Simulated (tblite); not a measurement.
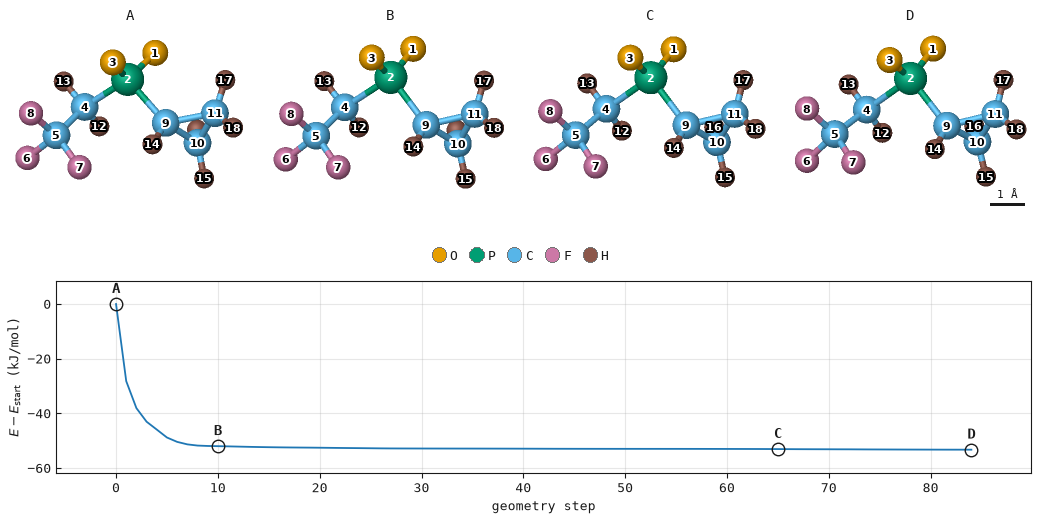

Frames of a relaxation of C$_{5}$H$_{7}$F$_{3}$O$_{2}$P (charge −1), marked on the history of the run. The picture is a ball-and-stick view, seen face on.

These are results of GFN2-xTB geometry optimisation, gas phase (tblite), not measurements. 

> What happens along the run?

F7 moves most after the best rigid fit: 0.31 Å. Largest moves by element: F 0.31 Å, H 0.24 Å, O 0.19 Å, P 0.16 Å, C 0.10 Å. Among the contacts that change: P2–C4 1.773 → 1.909 Å, P2–O3 1.518 → 1.483 Å, P2–C9 1.817 → 1.845 Å, C9–C11 1.513 → 1.495 Å. Among the angles between lasting bonds that change: O3–P2–C9 100.1° → 110.9°, O1–P2–C9 102.5° → 110.0°, C4–P2–C9 105.4° → 98.8°. After 84 geometry steps the energy has fallen by 53.2 kJ/mol. The run took 0.53 s on 1 thread of Arm Neoverse V2 (shared host). From step 0 to 10: O3 moves most (0.16 Å), energy −52.0 kJ/mol. From step 10 to 65: H12 moves most (0.15 Å), energy −1.07 kJ/mol. From step 65 to 84: F7 moves most (0.19 Å), energy −0.22 kJ/mol.
